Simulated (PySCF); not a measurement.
Run report: C$_{6}$H$_{7}$F$_{2}$O (charge +1), NMR shielding calculation

- system: C$_{6}$H$_{7}$F$_{2}$O, charge +1, SMILES FC(F)O[C+]1C=CCC1
- method: GIAO PBE0/pcSseg-1 NMR shielding, non-relativistic, gas phase (PySCF 2.14.0)

Some settings of this run were made unusual or wrong on purpose. The geometry comes from this level: GFN2-xTB, altered.

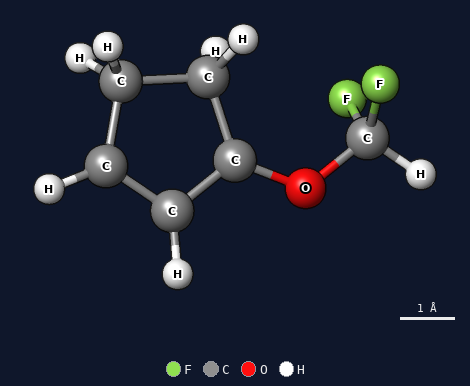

The input geometry (ball-and-stick view, seen at a tilt). Bond lengths as drawn: C–C 1.50 to 1.68 Å, C–F 1.47 Å, C–H 1.18 to 1.21 Å and C–O 1.44 to 1.53 Å.

**The input**
```
{"job": {"kind": "nmr", "xc": "PBE0", "basis": "pcSseg-1", "pop": true, "scf": {"aux": "cc-pvdz-ri", "max_cycle": 77}}, "charge": 1, "multiplicity": 1}
F      2.890149     0.525868     0.906473
C      2.488262    -0.886478     0.957547
F      2.694737    -1.440039    -0.387504
O      1.008713    -0.992489     1.341938
C     -0.018033    -0.366252     0.552237
C     -1.513276    -0.466798     0.939765
C     -2.327908     0.287810    -0.069725
C     -1.405371     0.949297    -1.214366
C      0.162545     0.508443    -0.802296
H      3.143978    -1.489429     1.775453
H     -1.914843    -1.051202     1.886286
H     -3.508578     0.397591    -0.046342
H     -1.563286     2.142895    -1.254451
H     -1.732048     0.561209    -2.306873
H      0.880585     1.461004    -0.621933
H      0.706016    -0.131591    -1.668763
```

The first line tells a small driver script what to run in PySCF; the rest is the geometry in Å.

Command:
```bash
OMP_NUM_THREADS=1 python <driver script> task.json out
```

**The program's output**
```
final grid: 139272 points
cycle   1  E = -506.5270349207  dE =  4.116e-01  |g| = 1.007e+00  |ddm| = 3.306e+00
cycle   2  E = -506.0821514451  dE =  4.449e-01  |g| = 1.918e+00  |ddm| = 1.510e+00
cycle   3  E = -506.7393957889  dE = -6.572e-01  |g| = 8.456e-02  |ddm| = 9.490e-01
cycle   4  E = -506.7391758552  dE =  2.199e-04  |g| = 8.589e-02  |ddm| = 1.153e-01
cycle   5  E = -506.7409692661  dE = -1.793e-03  |g| = 2.683e-02  |ddm| = 7.627e-02
cycle   6  E = -506.7411419646  dE = -1.727e-04  |g| = 6.808e-03  |ddm| = 2.462e-02
cycle   7  E = -506.7411513712  dE = -9.407e-06  |g| = 3.649e-03  |ddm| = 7.347e-03
cycle   8  E = -506.7411537998  dE = -2.429e-06  |g| = 7.663e-04  |ddm| = 2.324e-03
cycle   9  E = -506.7411539187  dE = -1.189e-07  |g| = 2.926e-04  |ddm| = 7.292e-04
cycle  10  E = -506.7411539404  dE = -2.169e-08  |g| = 4.159e-05  |ddm| = 2.444e-04
cycle  11  E = -506.7411539408  dE = -3.793e-10  |g| = 2.170e-05  |ddm| = 4.966e-05
converged SCF energy = -506.7411539408

GIAO shielding tensors (ppm)
atom      isotropic    diamagn.    paramagn.     s11        s22        s33       span
  0 F      153.536     472.736    -319.200     -5.856    131.686    334.779    340.635
  1 C       19.694     232.148    -212.454      7.218     25.671     26.194     18.976
  2 F      153.441     472.703    -319.262     -5.767    131.604    334.485    340.252
  3 O      -90.614     397.370    -487.984   -267.502   -125.706    121.364    388.866
  4 C      -99.863     256.373    -356.237   -243.044   -101.654     45.107    288.151
  5 C        7.533     253.665    -246.133    -70.474    -25.475    118.547    189.021
  6 C      -80.701     257.425    -338.126   -226.698   -138.564    123.158    349.856
  7 C      108.719     249.319    -140.600     89.574    110.719    125.865     36.292
  8 C      108.527     251.869    -143.342     90.105    108.880    126.594     36.488
  9 H       20.940      19.369       1.571     18.864     18.944     25.012      6.148
 10 H       20.958      25.588      -4.630     19.230     20.679     22.964      3.734
 11 H       18.694      24.549      -5.856     13.983     19.756     22.342      8.359
 12 H       24.641      24.902      -0.261     20.793     23.411     29.718      8.925
 13 H       24.640      24.890      -0.250     20.794     23.410     29.716      8.922
 14 H       24.418      27.709      -3.291     19.478     25.361     28.415      8.937
 15 H       24.439      27.701      -3.262     19.509     25.362     28.446      8.937
```

**What the run reported**

| quantity | value |
| --- | --- |
| outcome | converged |
| total energy | −506.741154 hartree |
| HOMO | −13.28 eV |
| LUMO | −8.50 eV |
| isotropic shielding, F | 153.4 to 153.5 ppm |
| isotropic shielding, C | −99.9 to 108.7 ppm |
| isotropic shielding, O | −90.6 ppm |
| isotropic shielding, H | 18.7 to 24.6 ppm |
| hardware | 1 CPU thread, shared host |
| wall time | 17 s |
| peak memory | 0.97 GiB |

**Diagnosis**

Some settings of this run were drawn to be unusual or wrong. It converged; results that depend on the unusual settings are not reference values.

Hardware used: one thread of AMD EPYC 9R45. The machine was shared with other jobs.
